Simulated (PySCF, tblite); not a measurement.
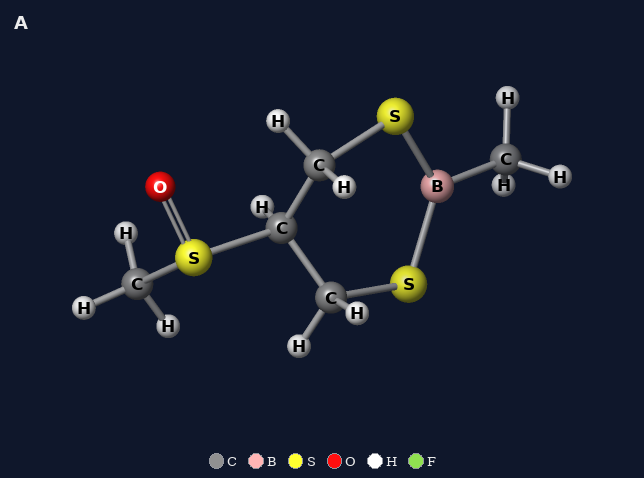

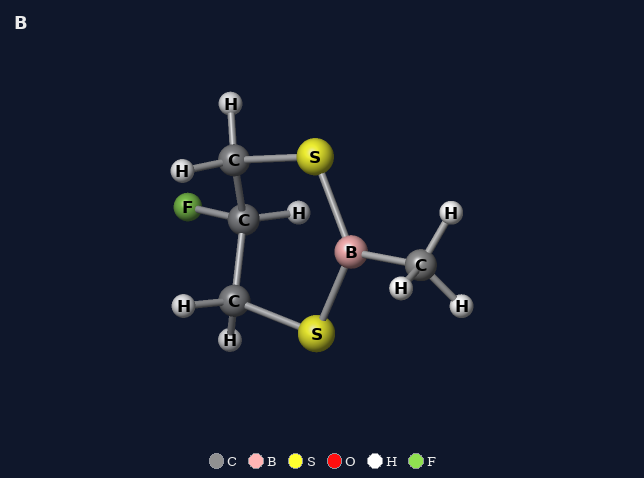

Two related species, optimised with GFN2-xTB; properties computed with PySCF 2.14.0. Both: charge 0, singlet.

What are A and B?

A is C5H11BOS3 (CB1SCC([S@](C)=O)CS1), B is C4H8BFS2 (CB1SCC(F)CS1).

Compare them. With PBE0/pcSseg-1: dipole moment (D), HOMO–LUMO gap (eV), HOMO energy (Kohn–Sham orbital) (eV), shielding of B (ppm), Hirshfeld charge of B (e), IAO charge of B (e). With GFN2-xTB: mean B–C length (Å), mean B–S length (Å).

```json
{"quantity": "dipole moment (D)", "A": "2.95", "B": "0.50"}
{"quantity": "HOMO–LUMO gap (eV)", "A": "6.46", "B": "6.62"}
{"quantity": "HOMO energy (Kohn–Sham orbital) (eV)", "A": "−6.96", "B": "−7.17"}
{"quantity": "shielding of B (ppm)", "A": "39.5", "B": "40.5"}
{"quantity": "Hirshfeld charge of B (e)", "A": "0.08", "B": "0.08"}
{"quantity": "IAO charge of B (e)", "A": "−0.09", "B": "−0.09"}
{"quantity": "mean B–C length (Å)", "A": "1.584", "B": "1.583"}
{"quantity": "mean B–S length (Å)", "A": "1.791", "B": "1.791"}
```

Each is one conformer, and GFN2-xTB frequency runs at these geometries show minima.

The geometry is semi-empirical. Around B such bond lengths and angles can be off by a tenth of an ångström or more and by several degrees, and values that hang on the shape move with them.

Wall-clock times with 16 to 21 atoms in the input: PBE0/pcSseg-1 NMR shielding in PySCF (2 runs), 68 s to 1.8 min each. They ran on one thread of Arm Neoverse N1. The hosts were shared, so the times are rough.
